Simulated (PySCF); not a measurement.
# BNH₂: a changed input and its effect

System: BNH₂, charge +1, multiplicity 2, SMILES B=[NH+].
Method of the first run: UKS PBE-D4/def2-TZVPP (PySCF 2.14.0).

The geometry comes from this level: PBE-D4/def2-TZVPP. Text and figures count atoms from 1; the logs count them from 0 in places.

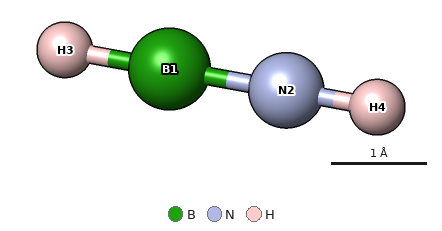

**Figure 1.** The input geometry (ball-and-stick view, seen at a tilt; atoms are numbered from 1 in the order of the input).

## Input file, the first run
```python
import json, numpy as np
from pyscf import gto, scf, dft, mp, cc, lib
mol = gto.M(atom="""
B      0.711799     0.064180    -0.167008
N     -0.596126     0.032003    -0.042661
H      1.884867     0.092933    -0.277849
H     -1.614843     0.007960     0.051716
""", basis='def2-TZVPP', charge=1, spin=1, verbose=3, max_memory=4000)
def mean_field(mol):
    mf = dft.UKS(mol, xc='pbe').density_fit()
    mf.grids.level = 4
    mf.disp = "d4"
    mf.conv_tol = 1e-9; mf.chkfile = None; mf.max_cycle = 100
    return mf
last = {}
def solved(mol):
    mf = mean_field(mol); mf.kernel(last.get('dm'))
    if not mf.converged: mf = mf.newton().run(mf.mo_coeff, mf.mo_occ).undo_soscf()
    for _ in range(2 if mol.verbose or not last else 0):   # follow an internal instability downhill
        mo, _, stable, _ = mf.stability(return_status=True)
        if stable: break
        mf.kernel(mf.make_rdm1(mo, mf.mo_occ))
        if not mf.converged: mf = mf.newton().run(mf.mo_coeff, mf.mo_occ).undo_soscf()
    assert mf.converged
    last['dm'] = mf.make_rdm1()
    return mf
out = {}
def energy(mol, gradient=False):
    mf = out['mf'] = solved(mol)
    e = mf.e_tot
    out.update(e=e, ref=mf.e_tot)
    if not gradient: return e
    return e, mf.nuc_grad_method().kernel()
print('Total energy: %.8f Eh' % energy(mol))
mf = out.pop('mf')
out['s2'] = mf.spin_square()[0]
out['dipole'] = mf.dip_moment(unit='Debye').tolist()
h = mf.Hessian().kernel()
for i in range(mol.natm): h[i, i] -= h[i].sum(0)   # sum_rule: a rigid shift costs nothing (the analytic Hessian lacks the grid's response)
d = np.random.default_rng(1).normal(size=(mol.natm, 3)); d *= 0.01 / np.linalg.norm(d); x = mol.atom_coords()   # check against two gradients
dg = (energy(mol.set_geom_(x + d, 'bohr', inplace=False).set(verbose=0), True)[1] - energy(mol.set_geom_(x - d, 'bohr', inplace=False).set(verbose=0), True)[1]) / 2; dg -= dg.mean(0)
off = np.linalg.norm(np.einsum('ijab,jb->ia', h, d) - dg) / np.linalg.norm(dg); print('Hessian against finite differences: %.4f' % off); assert off < 0.04
energy(mol.set(verbose=0)); out.pop('mf')
from pyscf.hessian import thermo
w = thermo.harmonic_analysis(mol, h, imaginary_freq=False)['freq_wavenumber']
print('Vibrations: ' + ' '.join('%.2f' % v for v in w) + ' cm-1, zero-point energy %.6f eV' % (w[w > 0].sum() / 2 / 8065.544))
out['hessian'] = h.transpose(0, 2, 1, 3).reshape(3 * mol.natm, -1).tolist()
out['x'] = mol.atom_coords(unit='angstrom').tolist()
json.dump(out, open('result.json', 'w'))
```

Command:
```bash
OMP_NUM_THREADS=2 python input.py
```

Hardware: 2 threads of Intel Xeon @ 2.50GHz (Skylake/Cascade Lake), 189 GiB of memory available, shared host.

## Output (the first run)
```
WARN: HOMO -0.335758067010342 >= LUMO -0.335758067010342
converged SCF energy = -80.3104685595116  <S^2> = 0.75329053  2S+1 = 2.0032878
<class 'pyscf.df.df_jk.DFUKS'> wavefunction is stable in the internal stability analysis
Total energy: -80.31046856 Eh
WARN: System has nonzero charge 1; the dipole moment is origin-dependent.
Location of origin: [0. 0. 0.]
Dipole moment(X, Y, Z, Debye):  0.04233,  0.22700, -0.48577
WARN: DFTD4 does not support analytical Hessian, using finite difference.
Hessian against finite differences: 0.0001
Vibrations: 229.04 634.83 701.93 1558.17 2819.10 3503.57 cm-1, zero-point energy 0.585618 eV
```

The input of the second run differs as follows (lines with − go, lines with + come):
```diff
-B      0.711799     0.064180    -0.167008
-N     -0.596126     0.032003    -0.042661
-H      1.884867     0.092933    -0.277849
-H     -1.614843     0.007960     0.051716
+B      0.706319     0.064204    -0.166339
+N     -0.591899     0.032265    -0.042809
+H      1.873374     0.092771    -0.276833
+H     -1.602048     0.008791     0.050600
-    mf = dft.UKS(mol, xc='pbe').density_fit()
+    mf = dft.UKS(mol, xc='pbe0').density_fit()
```

How does the second run compare with the first run?

The total energies belong to different methods, so their difference says nothing on which is more stable or more accurate. The functional changes from PBE to PBE0.

## Output (the second run)
```
WARN: HOMO -0.348030180345588 >= LUMO -0.348030180345588
converged SCF energy = -80.3212314990248  <S^2> = 0.75415257  2S+1 = 2.0041483
<class 'pyscf.df.df_jk.DFUKS'> wavefunction is stable in the internal stability analysis
Total energy: -80.32123150 Eh
WARN: System has nonzero charge 1; the dipole moment is origin-dependent.
Location of origin: [0. 0. 0.]
Dipole moment(X, Y, Z, Debye):  0.16006,  0.23141, -0.49658
WARN: DFTD4 does not support analytical Hessian, using finite difference.
Hessian against finite differences: 0.0001
Vibrations: 270.84 679.42 733.07 1606.28 2879.22 3609.40 cm-1, zero-point energy 0.606173 eV
```

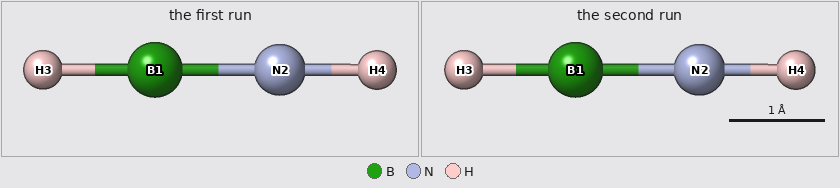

**Figure 2.** The two input geometries at one scale (ball-and-stick view, seen on its broad side). The largest move after the best rigid fit is that of H4, 0.013 Å. Largest moves by element: H 0.013 Å, B 0.006 Å, N 0.004 Å. Among the contacts that change: B1–N2 1.314 → 1.304 Å, N2–H4 1.023 → 1.015 Å, B1–H3 1.179 → 1.173 Å.

## The two runs side by side

| quantity | the first run | the second run |
| --- | --- | --- |
| outcome | converged | converged |
| total energy (hartree) | −80.310469 | −80.321231 |
| ⟨S²⟩ | 0.753 | 0.754 |
| wall time (shared host) | 2.3 min | 2.7 min |
